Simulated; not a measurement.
## Electronic structure of C4H8GeO in real space

The calculation's input:

```
crystal:
  periodic: [false, false, false]
  atoms:
    - {symbol: C, position_ang: [-0.756242, 2.332162, -0.135137]}
    - {symbol: C, position_ang: [0.141408, 1.355223, 0.023647]}
    - {symbol: C, position_ang: [0.052837, 0.315117, 1.070250]}
    - {symbol: C, position_ang: [0.538224, -1.064818, 0.824487]}
    - {symbol: Ge, position_ang: [-0.215396, -2.600988, 1.796036]}
    - {symbol: O, position_ang: [1.289633, -0.143528, 1.616597]}
    - {symbol: H, position_ang: [-0.661883, 3.072058, -0.933452]}
    - {symbol: H, position_ang: [-1.620602, 2.425345, 0.530228]}
    - {symbol: H, position_ang: [1.008624, 1.276870, -0.641994]}
    - {symbol: H, position_ang: [-0.750753, 0.454260, 1.807570]}
    - {symbol: H, position_ang: [0.974607, -1.263914, -0.166697]}
    - {symbol: H, position_ang: [0.922793, -3.550620, 2.216759]}
    - {symbol: H, position_ang: [-1.212002, -3.360950, 0.895416]}
    - {symbol: H, position_ang: [-0.936405, -2.064604, 3.047101]}
basis:
  gaussian: {orbitals: def2-SVPD}
hamiltonian: {xc: pbe0}
output: {forces: true, orbitals: {seedname: orbitals}}
```

Launched as:

```sh
dft run input.yaml --threads 2 --pin off --max-ram 5220MiB --events-out events.jsonl --progress --plain --runs-dir runs
```

Geometry: B3LYP-D3(BJ)/def2-SVP.

Computed with an electronic-structure code, isolated molecule in a Gaussian basis; Kohn-Sham density functional theory, functional PBE0.

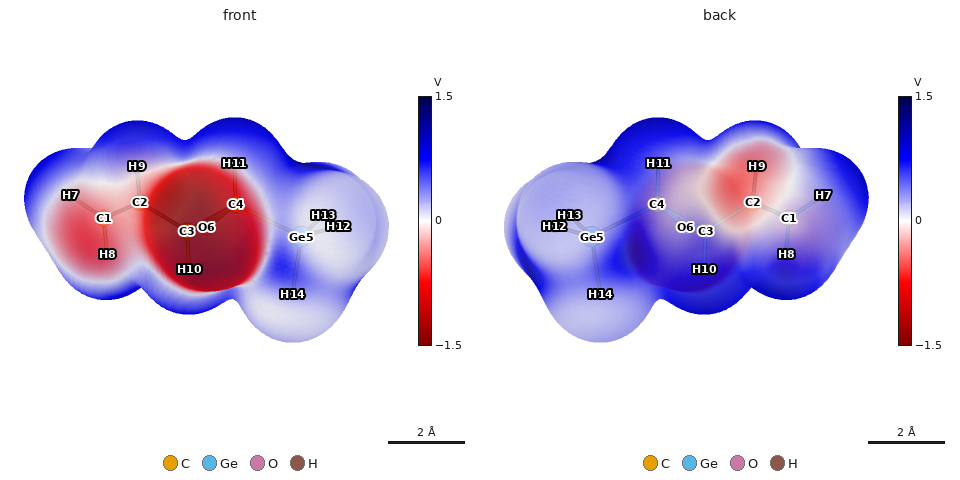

Figure 1. The molecular electrostatic potential painted on the density surface at 0.002 e/bohr³, seen from the front and from behind; red is negative and blue positive.

Where is the surface potential most negative and most positive?

Answer. The most negative region (about −1.4 V, or −32 kcal/mol for a unit charge) lies over O6, the most positive (about +1.1 V, or +25 kcal/mol for a unit charge) over Ge5. O6 is a likely acceptor of a hydrogen bond.

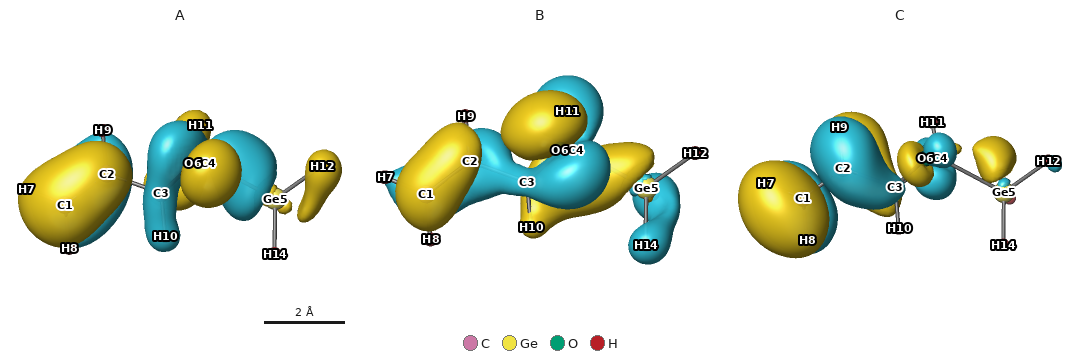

Figure 2. Three frontier orbitals at ±0.08 Å⁻³ᐟ² (yellow and cyan are the two phases), in no order.

Order the three orbitals by energy and name them.

Answer. B is the HOMO−1 (−8.03 eV). By Hirshfeld shares it lies mainly on O6 (about 40 %), C4 (about 15 %), C2 (about 10 %), C1 (about 10 %), C3 (about 5 %) and Ge5 (about 5 %). A is the HOMO (−7.41 eV). It lies mainly on C1 (about 25 %), O6 (about 20 %), C2 (about 15 %), C4 (about 10 %), Ge5 (about 5 %) and C3 (about 5 %). C is the LUMO (−0.37 eV). Its weight (Hirshfeld) is mainly on C1 (about 35 %), C2 (about 30 %) and C3 (about 5 %); π-antibonding (π*) across C1–C2.

What is the HOMO–LUMO gap?

Answer. 7.04 eV between the orbital energies.

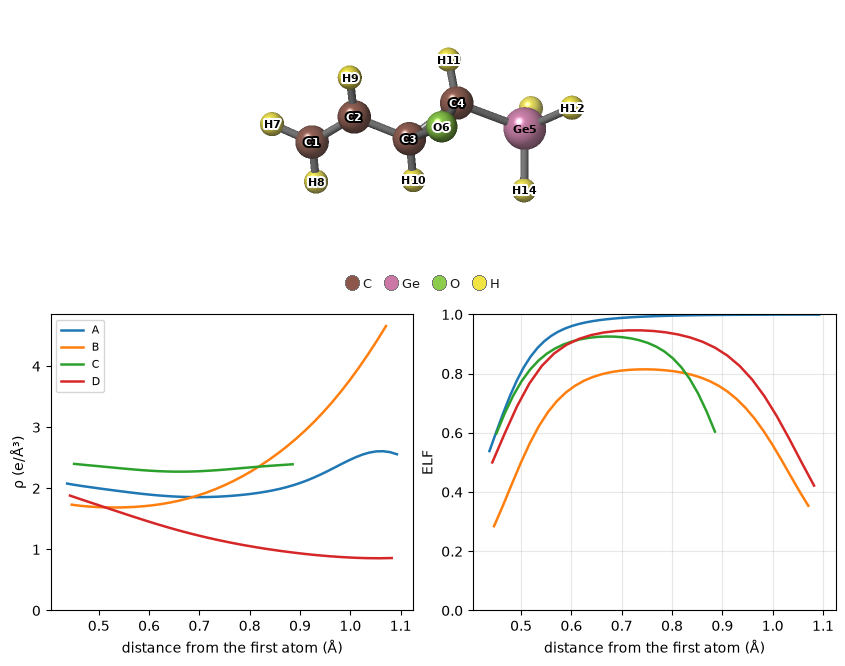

Figure 3. Electron density and electron localisation function along straight lines between neighbouring atoms. The curves leave out the atomic cores. The structure is drawn too.

Which curve belongs to which contact (C–C, C–Ge, C–H and C–O)? The first atom named is at distance zero.

Answer. Curve A: C–H (1.09 Å): the density is about 1.9 e/Å³ at the midpoint; the ELF climbs to about 1 towards the hydrogen, as it does in any bond to H; an ordinary covalent bond to hydrogen. Curve B: C–O (1.43 Å): the density is about 1.9 e/Å³ at the midpoint, with its minimum of 1.7 e/Å³ about 0.5 Å from C; the ELF peaks at about 0.80 between the atoms: a polar covalent bond. Curve C: C–C (1.34 Å): ρ is about 2.3 e/Å³ halfway; the ELF peaks at about 0.95 between the atoms; a short, multiple covalent bond. Curve D: C–Ge (1.97 Å): the density is about 0.87 e/Å³ at the midpoint; the ELF peaks at about 0.95 in the valence shell of C, 0.7 Å from its nucleus, and is about 0.70 at the midpoint.

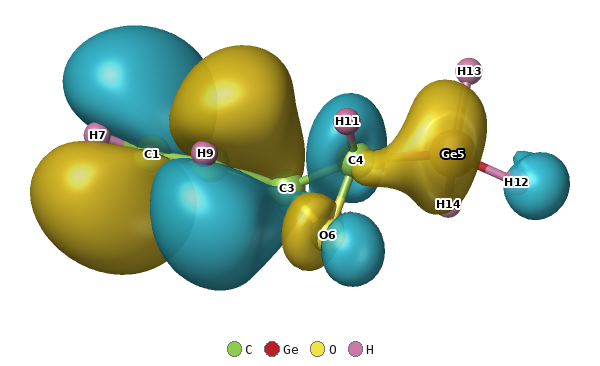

Figure 4. One frontier orbital at ±0.05 Å⁻³ᐟ² (yellow and cyan are the two phases), seen from one side.

Which orbital is it: HOMO or LUMO?

Answer. The LUMO, at −0.37 eV. It lies mainly on C1 (about 35 %), C2 (about 30 %) and C3 (about 5 %); π-antibonding (π*) across C1–C2.

Cost: the run behind this (14 atoms in its input) took 22 s (wall time) on 2 threads of Intel Xeon at 2.5 GHz (Skylake/Cascade Lake). The host was shared with other jobs. The program was a development build.
